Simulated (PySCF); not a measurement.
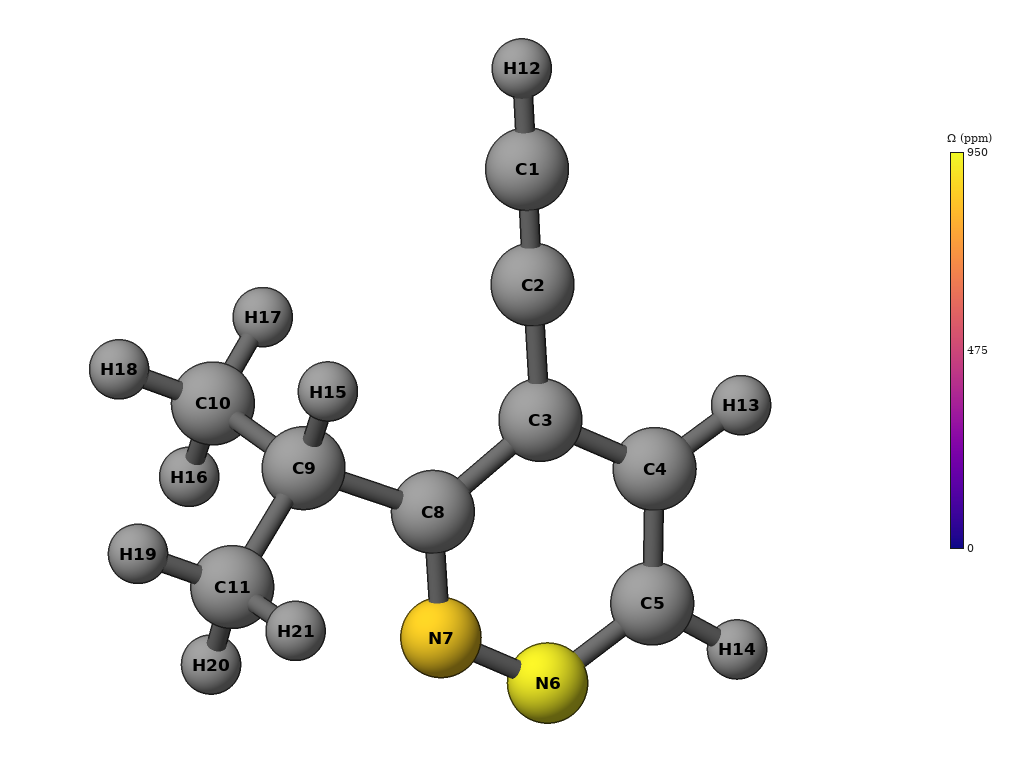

The N atoms are coloured by the span of their shielding tensor. The geometry was computed by an optimisation with GFN2-xTB. No frequency run is at hand to confirm it as a minimum. Level of theory: GIAO PBE0/pcSseg-1 NMR shielding, non-relativistic, gas phase (PySCF 2.14.0). Principal shieldings σ11 ≤ σ22 ≤ σ33, span Ω = σ33 − σ11, skew κ = 3(σiso − σ22)/Ω.

Give the shielding tensors of the N atoms.

```tsv
atom	σ11	σ22	σ33	σiso	Ω	κ
N6	−671.5	−195.0	256.0	−203.5	927.6	−0.03
N7	−610.0	−192.0	250.5	−183.9	860.5	0.03
```

Shieldings and span in ppm.

Timing: the PBE0/pcSseg-1 NMR shielding run behind this (21 atoms in its input) needed 67 s of wall time on one thread of Intel Xeon Platinum 8488C, with a peak memory of 1.1 GiB. The host was shared, so the time is rough.
